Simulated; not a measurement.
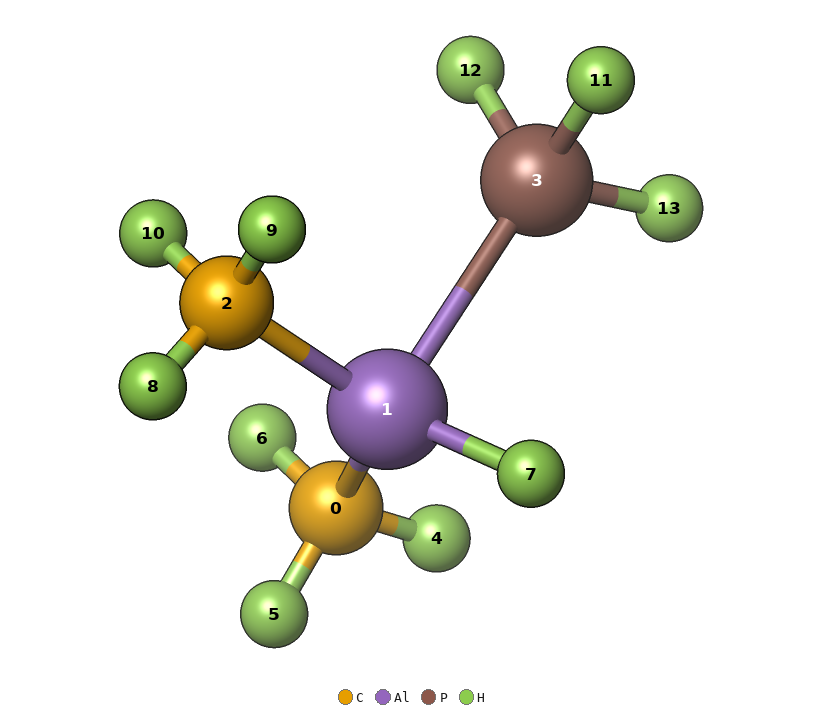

The structure as it stands in the input. Atoms are numbered from 0, in the order of the input.

Input:

```yaml
crystal:
  periodic: [false, false, false]
  atoms:
    - {symbol: C, position_ang: [-1.045734, 1.178627, -1.250066]}
    - {symbol: Al, position_ang: [-0.391267, 0.517500, 0.490248]}
    - {symbol: C, position_ang: [1.462634, 0.909727, 1.040945]}
    - {symbol: P, position_ang: [-0.163962, -1.968874, -0.050034]}
    - {symbol: H, position_ang: [-1.982251, 0.705728, -1.561047]}
    - {symbol: H, position_ang: [-1.245006, 2.254601, -1.186025]}
    - {symbol: H, position_ang: [-0.316951, 1.042692, -2.055477]}
    - {symbol: H, position_ang: [-1.475742, 0.245296, 1.645832]}
    - {symbol: H, position_ang: [1.540524, 1.955286, 1.360722]}
    - {symbol: H, position_ang: [1.794413, 0.299334, 1.886380]}
    - {symbol: H, position_ang: [2.182672, 0.776751, 0.227249]}
    - {symbol: H, position_ang: [0.244500, -2.835642, 0.984643]}
    - {symbol: H, position_ang: [0.705438, -2.442635, -1.056381]}
    - {symbol: H, position_ang: [-1.322368, -2.667694, -0.447988]}
basis:
  gaussian: {orbitals: def2-SVP}
hamiltonian: {xc: {name: r2SCAN}, dispersion: d3bj}
md: {timestep: 2 fs, n_steps: 30, ensemble: nvt_langevin, temperature: 300, initial_velocities: maxwell_boltzmann, friction: 0.01, seed: 9}
```

Command:

```sh
dft run in.yaml --threads 4 --pin off --events-out ev --progress --plain --max-ram 10444MiB
```

Result (its end):

```
mean field -18113.10231844 eV, -665.6442327010 hartree, gradient 2.0e-5 eV, S^2 0.000000; 1 other end points of the search recorded, 0 dependent functions left out
the calculation of the forces begins
reference -18113.10233129 eV, -665.6442331731 hartree; 25, 25 occupied and 89, 89 virtual orbitals, 1296 factors
md step    30: t =    60.00 fs  T =   138.8 K  F+E_penalty+E_count = -18113.19108311 eV  E_kin = 0.251209 eV  (28 SCF iters, 3 dispersion substeps)
Total energy: -18113.19109595 eV, -665.6474952144 hartree
Atom 0 at    -1.177788     0.994487    -1.327978 Å, force     1.742487     0.286530     0.314694 eV/Å
Atom 1 at    -0.579701     0.524720     0.528706 Å, force     0.153140    -0.699291    -0.241630 eV/Å
Atom 2 at     1.336673     0.834187     1.013256 Å, force     0.428254     0.711955    -0.102430 eV/Å
Atom 3 at    -0.144659    -1.913421    -0.029993 Å, force    -0.248852    -0.686064    -0.953651 eV/Å
Atom 4 at    -2.243614     1.017676    -1.445327 Å, force    -0.975116    -0.056881    -0.235625 eV/Å
Atom 5 at    -0.813716     2.040638    -1.365862 Å, force    -0.257233     0.251082    -0.056110 eV/Å
Atom 6 at    -0.674206     0.566057    -2.222786 Å, force    -0.295855    -0.220928     0.341832 eV/Å
Atom 7 at    -1.788216     0.388118     1.576576 Å, force     0.181971     0.167218     0.135406 eV/Å
Atom 8 at     1.314592     1.843706     1.484786 Å, force     0.151461    -0.056944    -0.028573 eV/Å
Atom 9 at     1.924683     0.218439     1.741555 Å, force    -0.568651     0.062081    -0.401212 eV/Å
Atom 10 at     1.989877     0.983087     0.105915 Å, force    -0.441534    -0.211495     0.489907 eV/Å
Atom 11 at     0.574150    -2.997862     0.571842 Å, force    -0.096201     0.244588     0.024710 eV/Å
Atom 12 at     0.618093    -1.852891    -1.256740 Å, force    -0.194087    -0.074835     0.472257 eV/Å
Atom 13 at    -1.227809    -2.710421    -0.576205 Å, force     0.420217     0.282983     0.240426 eV/Å
Dipole moment:     0.224609    -0.548743    -0.216942 e Å
```

The calculation finished and met its thresholds.

A run of the calculation behind this (14 atoms in its input) took 65 s on 4 threads of Arm Neoverse V1. The host was shared, so the time is rough. The program was a development build.
